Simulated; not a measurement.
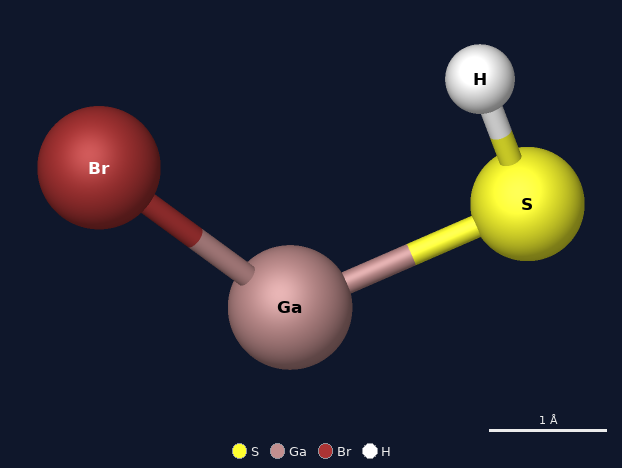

The structure as it stands in the input.

Input file:

```yaml
crystal:
  periodic: [false, false, false]
  atoms:
    - {symbol: S, position_ang: [-0.711934, 1.247709, -0.713741]}
    - {symbol: Ga, position_ang: [-0.744167, -0.930189, -0.218216]}
    - {symbol: Br, position_ang: [1.044630, -1.779821, 0.994811]}
    - {symbol: H, position_ang: [0.466972, 1.402101, -0.083054]}
basis:
  gaussian: {orbitals: def2-SVP}
magnetization: {spin_polarized: false, initial_magnetization: 1}
hamiltonian: {xc: {name: PBE}, dispersion: d3bj}
md: {timestep: 0.5 fs, n_steps: 30, ensemble: nvt_langevin, temperature: 700, initial_velocities: maxwell_boltzmann, friction: 0.01, seed: 539}
```

Command:

```sh
dft run in.yaml --threads 4 --pin off --events-out ev --progress --plain --max-ram 10444MiB
```

Result (its end):

```
mean field -133235.96496684 eV, -4896.3314019508 hartree, gradient 7.0e-5 eV, S^2 0.750000; 1 other end points of the search recorded, 0 dependent functions left out
the calculation of the forces begins
reference -133235.96499740 eV, -4896.3314030736 hartree; 42, 41 occupied and 45, 46 virtual orbitals, 963 factors
md step    30: t =    15.00 fs  T =   261.1 K  F+E_penalty+E_count = -133236.07265615 eV  E_kin = 0.135021 eV  (37 SCF iters)
Total energy: -133236.07268670 eV, -4896.3353605824 hartree
Atom 0 at    -0.785152     1.213177    -0.588753 Å, force     0.223236     1.096382    -0.045799 eV/Å
Atom 1 at    -0.734535    -0.922147    -0.225219 Å, force    -0.469021    -1.233788    -0.084003 eV/Å
Atom 2 at     1.057553    -1.755380     0.986070 Å, force     0.333650    -0.131055     0.218947 eV/Å
Atom 3 at     0.397690     1.184145     0.107502 Å, force    -0.087865     0.268461    -0.089144 eV/Å
Dipole moment:    -0.091767     0.077326    -0.070099 e Å
```

The calculation finished and met its thresholds.

Run time: the calculation behind this (4 atoms in its input) took 32 s (wall time) on 4 threads of Arm Neoverse V1. The host was shared, and the program was a development build.
